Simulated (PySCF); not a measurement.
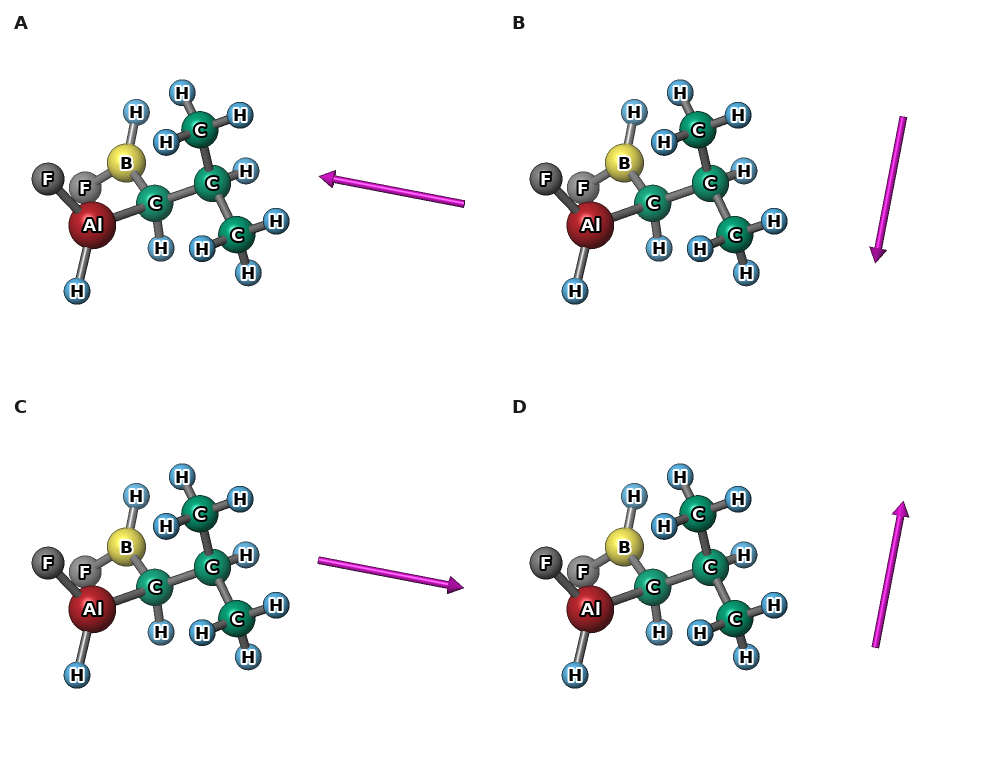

The same molecule four times, each with an arrow. The computed structure is the end point of a GFN2-xTB optimisation. No frequency run is at hand to confirm it as a minimum. Properties computed with PBE0/pcSseg-1, gas phase (PySCF 2.14.0).

Question: Which arrow points along the dipole moment, from the negative to the positive end?

Answer: C. The dipole moment is 2.91 D.

The geometry is semi-empirical. Around Al, B such bond lengths and angles can be off by a tenth of an ångström or more and by several degrees, and values that hang on the shape move with them.

Cost: the PBE0/pcSseg-1 NMR shielding run behind this (18 atoms in its input) took 62 s of wall time on one thread of Arm Neoverse N1, with a peak memory of 0.85 GiB. The host was shared with other jobs.
